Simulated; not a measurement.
# Dielectric response of LiCl (001) films, part 4 of 5

How well do thin rocksalt LiCl (001) films screen a perpendicular field?

Plane-wave DFT, LDA, built-in PAW.

So far. Step 17 (Response with the atoms relaxed, 10 atoms, units 5): The induced dipole is that of a conductor 11.09 Å thick. Step 18 (Relaxation, 16 atoms, units 8): The gap is 5.70 eV, with the valence edge 7.07 eV and the conduction edge 1.37 eV under the upper vacuum level.

## (19) Comparing the runs

Times are for 4 threads of Arm Neoverse V2, shared host. The series side by side:

| no. | units | gap by band count (eV) | ionisation energy, upper face (eV) | electron affinity, upper face (eV) | time | memory (GiB) |
| --- | --- | --- | --- | --- | --- | --- |
| 1 | 3 | 5.667 | 7.138 | 1.471 | 7.7 s | 0.5 |
| 2 | 5 | 5.712 | 7.111 | 1.400 | 15 s | 0.64 |
| 3 | 8 | 5.699 | 7.070 | 1.371 | 47 s | 0.92 |

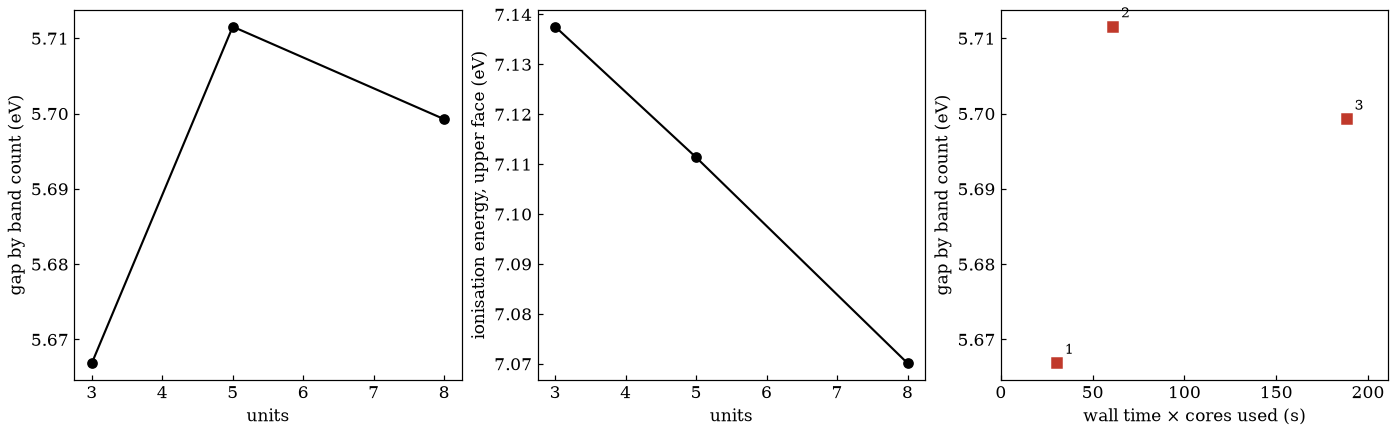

The series as plots; the last panel sets the first result against cost, with the runs numbered as in the table.

The valence density, planar mean (3) oscillates, so the rows of the table below give means over windows of 1 Å about each position, cut where the curve ends. Its maxima inside the range that stand out by 2 % of the span (Å: e/Å³): 9.3: 0.630, 11.6: 0.631, 13.9: 0.630. Its minima: 10.3: 0.100, 12.9: 0.100.

The runs together. Table of valence density, planar mean by z; means over each step:

| z (Å) | 3 (e/Å³) | 5 (e/Å³) | 8 (e/Å³) |
| --- | --- | --- | --- |
| 5 | 7.9e-6 | 5.2e-6 | 2.7e-6 |
| 6 | 1.8e-4 | 1.2e-4 | 6.2e-5 |
| 7 | 0.00422 | 0.00279 | 0.00146 |
| 8 | 0.0901 | 0.0627 | 0.0345 |
| 9 | 0.482 | 0.437 | 0.343 |
| 10 | 0.197 | 0.256 | 0.357 |
| 11 | 0.320 | 0.260 | 0.181 |
| 12 | 0.388 | 0.438 | 0.492 |
| 13 | 0.157 | 0.146 | 0.152 |
| 14 | 0.498 | 0.486 | 0.422 |
| 15 | 0.128 | 0.198 | 0.282 |
| 16 | 0.00657 | 0.313 | 0.227 |
| 17 | 2.8e-4 | 0.396 | 0.468 |
| 18 | 1.2e-5 | 0.155 | 0.139 |
| 19 | 0 | 0.495 | 0.471 |
| 20 | 0 | 0.132 | 0.223 |
| 21 | 0 | 0.00693 | 0.286 |
| 22 | 0 | 2.9e-4 | 0.417 |

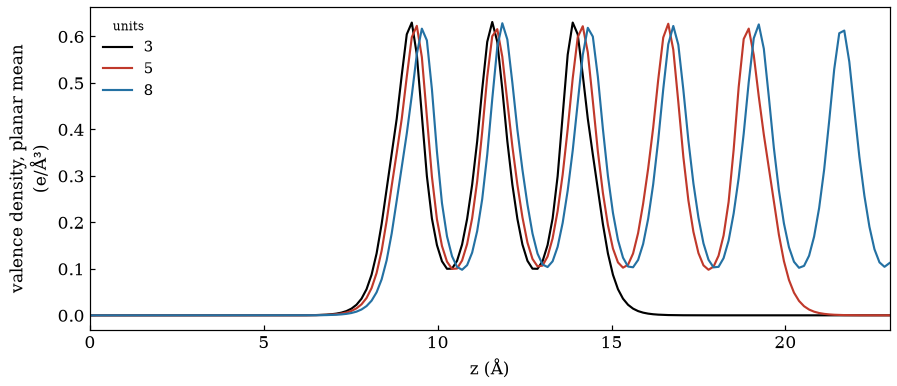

Valence density, planar mean against z.

## (20) The relaxed film, single point, 16 atoms, units 8

The next thickness, treated alike, so that differences show the interior and the faces cancel.

File input.yaml:

```yaml
crystal:
  lattice:
    - [3.63452886, 0.0, 0.0]
    - [0.0, 3.63452886, 0.0]
    - [0.0, 0.0, 35.99]
  atoms:
    - { symbol: Li, position: [0.5, 0.5, 0.2663157762] }
    - { symbol: Cl, position: [0.0, 0.0, 0.2621070574] }
    - { symbol: Li, position: [0.0, 0.0, 0.3298149061] }
    - { symbol: Cl, position: [0.5, 0.5, 0.3314709162] }
    - { symbol: Li, position: [0.5, 0.5, 0.3989662576] }
    - { symbol: Cl, position: [0.0, 0.0, 0.3984351019] }
    - { symbol: Li, position: [0.0, 0.0, 0.4660459562] }
    - { symbol: Cl, position: [0.5, 0.5, 0.4662715918] }
    - { symbol: Li, position: [0.5, 0.5, 0.5339538124] }
    - { symbol: Cl, position: [0.0, 0.0, 0.5337282291] }
    - { symbol: Li, position: [0.0, 0.0, 0.6010335766] }
    - { symbol: Cl, position: [0.5, 0.5, 0.6015647083] }
    - { symbol: Li, position: [0.5, 0.5, 0.6701851965] }
    - { symbol: Cl, position: [0.0, 0.0, 0.6685291295] }
    - { symbol: Li, position: [0.0, 0.0, 0.7336844443] }
    - { symbol: Cl, position: [0.5, 0.5, 0.7378933399] }
kpoints:
  mp_grid: { grid: [8, 8, 1] }
hamiltonian:
  xc: lda
scf:
  occupations: { method: fixed }
  convergence: { dr2_threshold: 1.0e-09 }
efield:
  axis: 3
  dipole_correction: true
  ramp_position: 0.97
  ramp_width: 0.06
output:
  eigenvalues: true
  dos: { projected: true, e_range: [-7, 7] }
  write_potential: true
  write_density: true
  volumetric_format: npy
checkpoint:
  write: end8.run
  compress: false
  write_wavefunctions: false
```

Command:

```sh
$ dft run input.yaml --threads 4 --pin off --max-ram 6144MiB --backend cpu --events-out ev --progress --plain --runs-dir out
```

Numbers of over 12 decimals in the logs are rounded to 6 here.

The program printed:

```text
[...]
Crystal: 16 atoms, lattice volume = 475.421 Å³
Basis set: ecut = 420 eV, 9225 PW (Γ)
Bands: 56, of which v1, the nominal top of the filled ones, is band 40 counted from 1 (39 counted from 0)
Symmetry: 8 space group operations
k-points: 15 of 64
[...]
k-point 1: bands = [... 36 lower, -2.3256, -2.3168, -2.2976, -2.1888, 3.7407, 3.7424, 4.5782, 4.9763, ... 12 higher]
  k-point 2: bands = [... 36 lower, -2.3989, -2.3853, -2.2936, -2.2241, 4.1717, 4.1735, 4.9076, 4.9843, ... 12 higher]
  k-point 14: bands = [... 36 lower, -3.2607, -3.2607, -2.9180, -2.9180, 5.3941, 5.3941, 5.7021, 5.7021, ... 12 higher]
[key lines of the parts left out:]
SCF converged after 8 iterations
Free energy (F): -9995.192825 eV
Fermi energy:    -2.184618 eV
Dipole field:    D = -0.000001 V/Å  (p = -0.000002 e·Å, saw-weighted, corrected)
Work function:   Φ+ = 7.0701 eV   Φ− = 7.0700 eV
```

Elapsed: 13 s, on 4 threads of Arm Neoverse V2, shared host; peak memory 1 GiB; 51 s of CPU time.

The electron's electrostatic potential energy less the highest filled level oscillates, so the rows of the table below give means over windows of 2.37 Å about each position, cut where the curve ends. Its maxima inside the range that stand out by 2 % of the span (Å: eV): 12.0: 0.417, 14.4: 0.480, 16.7: 0.461, 19.3: 0.461, 21.6: 0.480, 24.0: 0.417. Its minima: 10.7: -0.216, 13.2: -0.151, 15.6: -0.166, 17.9: -0.158, 20.4: -0.166, 22.8: -0.151, 25.3: -0.216.

Running mean over 2.57 Å of the planar mean; the ramp of the sawtooth is left out. The electron's electrostatic potential energy less the highest filled level by z; means over each step:

| z (Å) | electron's electrostatic potential energy less the highest filled level (eV) |
| --- | --- |
| 4.59 | 7.07 |
| 6.96 | 6.54 |
| 9.33 | 1.00 |
| 11.70 | 0.149 |
| 14.07 | 0.203 |
| 16.44 | 0.190 |
| 18.81 | 0.188 |
| 21.18 | 0.196 |
| 23.55 | 0.163 |
| 25.92 | 0.248 |
| 28.29 | 5.06 |
| 30.66 | 7.07 |

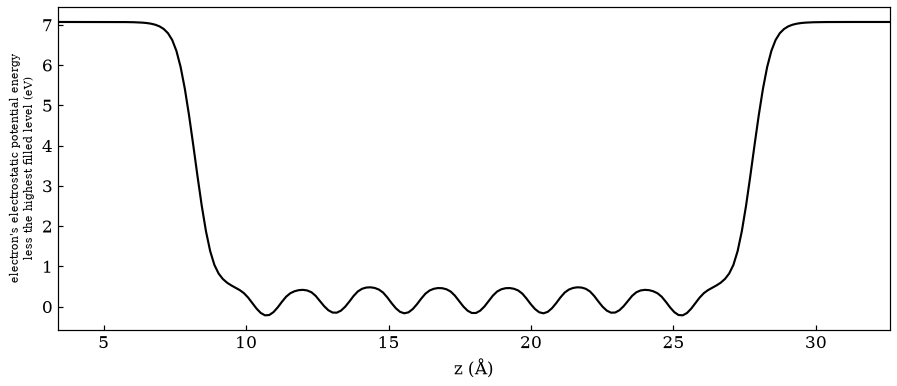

Electron's electrostatic potential energy less the highest filled level against z.

The gap is 5.70 eV, with the valence edge 7.07 eV and the conduction edge 1.37 eV under the upper vacuum level.

## (21) Atoms held, 16 atoms, units 8, field 0.1 V/Å

input.yaml: that of step 20 with these lines changed.

```diff
@@ -28,3 +28,3 @@
   occupations: { method: fixed }
-  convergence: { dr2_threshold: 1.0e-09 }
+  convergence: { dr2_threshold: 1.0e-10 }
 efield:
@@ -34,5 +34,4 @@
   ramp_width: 0.06
+  amplitude: 0.1
 output:
-  eigenvalues: true
-  dos: { projected: true, e_range: [-7, 7] }
   write_potential: true
@@ -40,5 +39 @@
   volumetric_format: npy
-checkpoint:
-  write: end8.run
-  compress: false
-  write_wavefunctions: false
```

The program printed:

```text
[...]
Crystal: 16 atoms, lattice volume = 475.421 Å³
Basis set: ecut = 420 eV, 9225 PW (Γ)
Bands: 56, of which v1, the nominal top of the filled ones, is band 40 counted from 1 (39 counted from 0)
Symmetry: 8 space group operations
k-points: 15 of 64
[...]
k-point 0: bands = [... 36 lower, -2.2930, -2.2930, -2.0707, -2.0707, 3.1610, 3.8580, 4.2792, 4.5022, ... 12 higher]
  k-point 1: bands = [... 36 lower, -2.2813, -2.2615, -2.2159, -2.0656, 3.3705, 4.0946, 4.5121, 4.6717, ... 12 higher]
  k-point 2: bands = [... 36 lower, -2.3709, -2.2777, -2.2672, -2.0636, 3.8071, 4.5221, 4.8167, 4.9571, ... 12 higher]
  k-point 14: bands = [... 36 lower, -3.1966, -3.1950, -3.1950, -2.6399, 5.1113, 5.5877, 5.7073, 5.7211, ... 12 higher]
[key lines of the parts left out:]
SCF converged after 10 iterations
Free energy (F): -9995.197760 eV
Fermi energy:    -2.063601 eV
Dipole field:    D = 0.037570 V/Å  (p = 0.098709 e·Å, saw-weighted, corrected)
```

It took 13 s on 4 threads; peak memory 1 GiB.

The dipole is 0.0987 e·Å, and the gap on the mesh 5.225 eV.

## (22) Atoms held, 16 atoms, units 8, field -0.1 V/Å

input.yaml: that of step 21 with these lines changed.

```diff
@@ -34,3 +34,3 @@
   ramp_width: 0.06
-  amplitude: 0.1
+  amplitude: -0.1
 output:
```

The program printed:

```text
[...]
Crystal: 16 atoms, lattice volume = 475.421 Å³
Basis set: ecut = 420 eV, 9225 PW (Γ)
Bands: 56, of which v1, the nominal top of the filled ones, is band 40 counted from 1 (39 counted from 0)
Symmetry: 8 space group operations
k-points: 15 of 64
[...]
k-point 0: bands = [... 36 lower, -2.2930, -2.2930, -2.0707, -2.0707, 3.1611, 3.8579, 4.2783, 4.4987, ... 12 higher]
  k-point 1: bands = [... 36 lower, -2.2813, -2.2615, -2.2159, -2.0656, 3.3705, 4.0946, 4.5111, 4.6684, ... 12 higher]
  k-point 2: bands = [... 36 lower, -2.3709, -2.2777, -2.2672, -2.0636, 3.8071, 4.5221, 4.8167, 4.9569, ... 12 higher]
  k-point 14: bands = [... 36 lower, -3.1966, -3.1950, -3.1950, -2.6399, 5.1113, 5.5877, 5.7073, 5.7211, ... 12 higher]
[key lines of the parts left out:]
SCF converged after 10 iterations
Free energy (F): -9995.197760 eV
Fermi energy:    -2.063607 eV
Dipole field:    D = -0.037571 V/Å  (p = -0.098712 e·Å, saw-weighted, corrected)
```

Elapsed: 14 s, on 4 threads; peak memory 1 GiB; 53 s of CPU time.

The dipole is -0.0987 e·Å, and the gap on the mesh 5.225 eV.

## (23) Response with the atoms held, 16 atoms, units 8

This step: plane-wave DFT, LDA, built-in PAW; response to a field along the normal, atoms held.

Local field over the applied field, running mean. From the potentials at -0.1 and 0.1 V/Å; running mean over 2.57 Å, taken twice. Table of local field over applied field by z:

| z (Å) | local field over applied field |
| --- | --- |
| 5.0 | 0.997 |
| 7.5 | 0.782 |
| 10.0 | 0.337 |
| 12.5 | 0.325 |
| 15.0 | 0.325 |
| 17.5 | 0.325 |
| 20.0 | 0.325 |
| 22.5 | 0.324 |
| 25.0 | 0.319 |
| 27.5 | 0.557 |
| 30.0 | 0.975 |

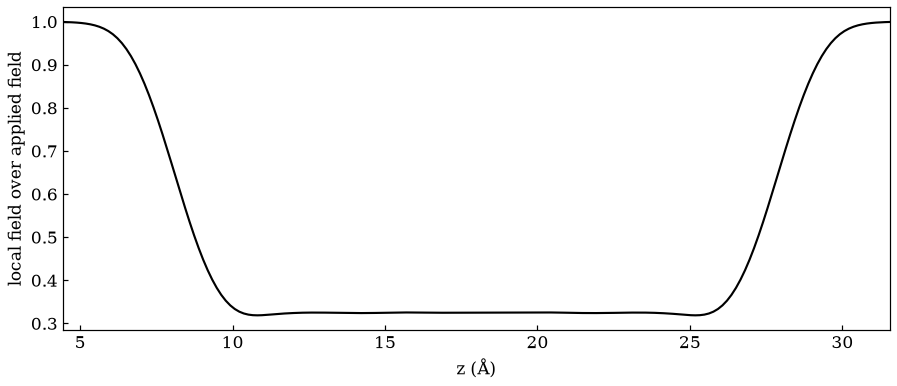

Local field over applied field against z.

The induced dipole is that of a conductor 13.52 Å thick.

## (24) Field on, atoms free, 16 atoms, units 8, field 0.05 V/Å

This step: plane-wave DFT, LDA, built-in PAW.

The same pair of relaxations in the field for this thickness.

input.yaml: that of step 22 with these lines changed.

```diff
@@ -34,3 +34,6 @@
   ramp_width: 0.06
-  amplitude: -0.1
+  amplitude: 0.05
+relax:
+  f_tol: 0.0006
+  max_steps: 70
 output:
```

The program printed:

```text
[...]
Crystal: 16 atoms, lattice volume = 475.421 Å³
Basis set: ecut = 420 eV, 9225 PW (Γ)
Bands: 56, of which v1, the nominal top of the filled ones, is band 40 counted from 1 (39 counted from 0)
Symmetry: 8 space group operations
k-points: 15 of 64
[...]
- { symbol: Cl, position: [0.5, 0.5, 0.466219] }
    - { symbol: Li, position: [0.5, 0.5, 0.534017] }
    - { symbol: Cl, position: [0, 0.0, 0.533667] }
    - { symbol: Li, position: [0, 0.0, 0.601095] }
    - { symbol: Cl, position: [0.5, 0.5, 0.601502] }
    - { symbol: Li, position: [0.5, 0.5, 0.670233] }
    - { symbol: Cl, position: [0, 0.0, 0.668475] }
    - { symbol: Li, position: [0, 0.0, 0.733747] }
    - { symbol: Cl, position: [0.5, 0.5, 0.737782] }
[key lines of the parts left out:]
SCF converged after 5 iterations
Free energy (F): -9995.194413 eV
Fermi energy:    -2.178504 eV
Dipole field:    D = 0.024184 V/Å  (p = 0.063539 e·Å, saw-weighted, corrected)
```

Elapsed: 27 s, on 4 threads; peak memory 0.9 GiB.

The relaxation took 4 steps and lowered the energy by 3.5e-4 eV; the largest force on the free atoms ends at 3.8e-4 eV/Å.

The dipole is 0.0635 e·Å, and the gap on the mesh 5.610 eV.

## (25) Field on, atoms free, 16 atoms, units 8, field -0.05 V/Å

The opposite sign, again from the field-free geometry; the difference of the two cancels what relaxes without a field.

input.yaml: that of step 24 with these lines changed.

```diff
@@ -34,3 +34,3 @@
   ramp_width: 0.06
-  amplitude: 0.05
+  amplitude: -0.05
 relax:
```

The program printed:

```text
[...]
Crystal: 16 atoms, lattice volume = 475.421 Å³
Basis set: ecut = 420 eV, 9225 PW (Γ)
Bands: 56, of which v1, the nominal top of the filled ones, is band 40 counted from 1 (39 counted from 0)
Symmetry: 8 space group operations
k-points: 15 of 64
[...]
- { symbol: Cl, position: [0.5, 0.5, 0.466333] }
    - { symbol: Li, position: [0.5, 0.5, 0.533889] }
    - { symbol: Cl, position: [0, 0.0, 0.533781] }
    - { symbol: Li, position: [0, 0.0, 0.600958] }
    - { symbol: Cl, position: [0.5, 0.5, 0.601631] }
    - { symbol: Li, position: [0.5, 0.5, 0.670120] }
    - { symbol: Cl, position: [0, 0.0, 0.668562] }
    - { symbol: Li, position: [0, 0.0, 0.733597] }
    - { symbol: Cl, position: [0.5, 0.5, 0.737977] }
[key lines of the parts left out:]
SCF converged after 5 iterations
Free energy (F): -9995.194414 eV
Fermi energy:    -2.178501 eV
Dipole field:    D = -0.024186 V/Å  (p = -0.063544 e·Å, saw-weighted, corrected)
```

Wall time 27 s (4 threads); peak memory 0.9 GiB.

The relaxation took 4 steps and lowered the energy by 3.6e-4 eV; the largest force on the free atoms ends at 3.8e-4 eV/Å.

The dipole is -0.0635 e·Å, and the gap on the mesh 5.610 eV.

## (26) Response with the atoms relaxed, 16 atoms, units 8

This step: plane-wave DFT, LDA, built-in PAW; response to a field along the normal, atoms relaxed.

Local field over the applied field, running mean. From the potentials at -0.05 and 0.05 V/Å; running mean over 2.57 Å, taken twice. Local field over applied field against z:

| z (Å) | local field over applied field |
| --- | --- |
| 6 | 0.954 |
| 8 | 0.580 |
| 10 | 0.177 |
| 12 | 0.0817 |
| 14 | 0.153 |
| 16 | 0.126 |
| 18 | 0.135 |
| 20 | 0.125 |
| 22 | 0.153 |
| 24 | 0.0811 |
| 26 | 0.179 |
| 28 | 0.583 |
| 30 | 0.955 |

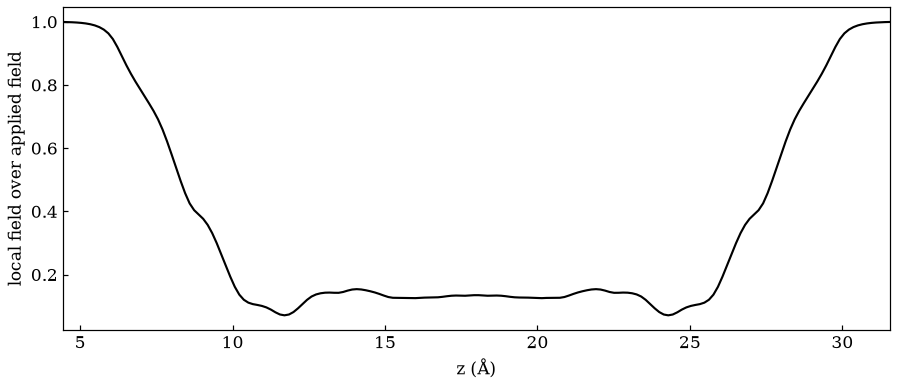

Local field over applied field, plotted against z.

The induced dipole is that of a conductor 17.41 Å thick.

## (27) Electronic ε from the series

This step: plane-wave DFT, LDA, built-in PAW; permittivity from the thickness series, atoms held.

Each added layer adds t(1 − 1/ε) to the dipole term, so the slope against thickness gives ε without a choice of where the film ends.

This step gave:

```
slope                : 0.6739
intercept of the fit : 1.980 Å
ε of the interior    : 3.066
```

Table of equivalent conductor thickness by distance between the outer atoms:

| distance between the outer atoms (Å) | equivalent conductor thickness (Å) |
| --- | --- |
| 4.94 | 5.31 |
| 9.82 | 8.60 |
| 17.12 | 13.5 |

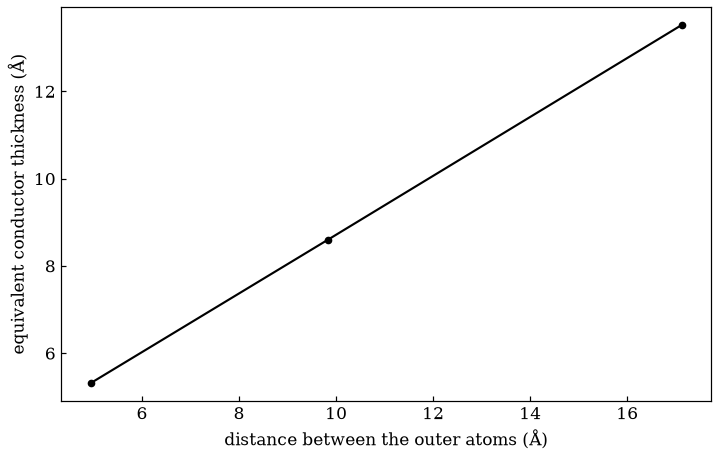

Equivalent conductor thickness against distance between the outer atoms.

By hand, from the thinnest and the thickest film: slope = (13.522 − 5.314) / (17.124 − 4.943) = 0.674, so ε = 1/(1 − 0.674) = 3.07.

## (28) Static ε from the series

This step: plane-wave DFT, LDA, built-in PAW; permittivity from the thickness series, atoms relaxed.

The same fit for the relaxed films. The nearer its slope lies to 1, the more ε hangs on small errors.

This step gave:

| Quantity | Value |
| --- | --- |
| slope | 0.8604 |
| intercept of the fit | 2.664 Å |
| ε of the interior | 7.164 |

The equivalent conductor thickness by distance between the outer atoms:

| distance between the outer atoms (Å) | equivalent conductor thickness (Å) |
| --- | --- |
| 4.94 | 6.93 |
| 9.82 | 11.1 |
| 17.12 | 17.4 |

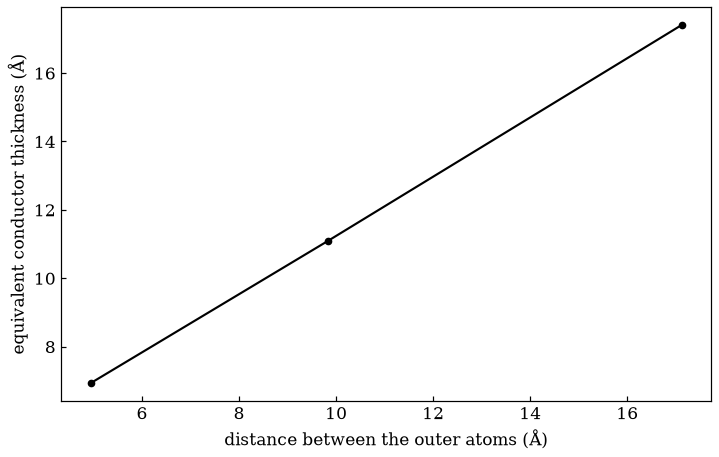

Equivalent conductor thickness, plotted against distance between the outer atoms.

By hand, from the thinnest and the thickest film: slope = (17.408 − 6.935) / (17.123 − 4.943) = 0.860, so ε = 1/(1 − 0.860) = 7.14. One nm of such a film has the capacitance of 3.9/7.14 = 0.55 nm of SiO₂ (its equivalent oxide thickness).

[end of part 4 of 5]

[Logs are printed without paths, hosts, clocks, repeated set-up lines and the standing remarks that a program may print on its own settings, such as how far it seeks lower states.]

[Hosts, paths, dates, database ids (printed as entryN), source tags and the programs' standing remarks are cut or masked in the printed files.]

[Maps of the electrostatic potential energy from the program leave out the sawtooth potential of an applied field or a dipole correction, so their vacuum need not be flat; planar profiles and work functions include it.]
